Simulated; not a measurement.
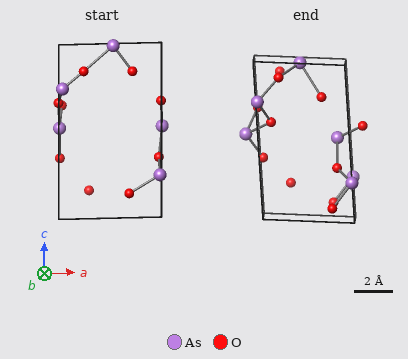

The structure of a crystal of AsO$_{2}$ (a generated structure, set up in P1) (coarse preliminary run) before (left) and after (right) a relaxation, at one scale.

The picture is a ball-and-stick view of the cell of the calculation, seen along the b axis.

These are results of DFT PBE, scalar-relativistic, plane waves, PAW, not measurements. Settings: plane-wave cutoff 420 eV; k-point mesh 4 × 4 × 2; occupations gaussian; smearing width 0.1 eV; no spin polarisation; cell and atoms relaxed; force threshold 0.025 eV/Å; at most 60 steps.

Question: What changed between the two?

Answer: The run was cut off at its time limit before the relaxation converged, so the last structure is only a point on the way. The atom that moves furthest relative to the cell is an O atom (0.95 Å along [3 0 −1]). Largest moves by element: O 0.95 Å, As 0.73 Å. The volume changes by −26.0 %, with a 5.521 → 4.931 Å (−10.7 %), b 5.566 → 5.154 Å (−7.4 %), c 9.386 → 8.524 Å (−9.2 %), α 89.7° → 82.2°, β 88.6° → 95.9°, γ 90.8° → 89.4°. Among the contacts that change: As–As 3.481 → 2.945 Å, As–O 1.720 → 2.186 Å, As–As 3.510 → 3.101 Å, As–As 3.589 → 3.248 Å. Bond angles that change, for instance: O–As–O 170.4° → 99.7°, O–As–O 161.5° → 98.4°, As–O–As 165.1° → 107.8°. The space group stays P1 (No. 1). The energy falls by 6.865 eV per cell of the calculation in 12 geometry steps. Largest force component: 11 eV/Å at the start, 0.61 eV/Å at the end. Pressure: 8.84 GPa at the start and −0.89 GPa at the end.

Timing: the PBE cell relaxation behind this (12 atoms in its input) was stopped at its time limit after 9.8 min of wall time on one thread of Arm Neoverse V1, with a peak memory of 0.59 GiB. The command was `dft run input.yaml --threads 1 --pin off --max-ram 2560MiB --backend cpu --events-out ev --progress --plain --runs-dir out`. The host was shared with other jobs. The program was a development build.
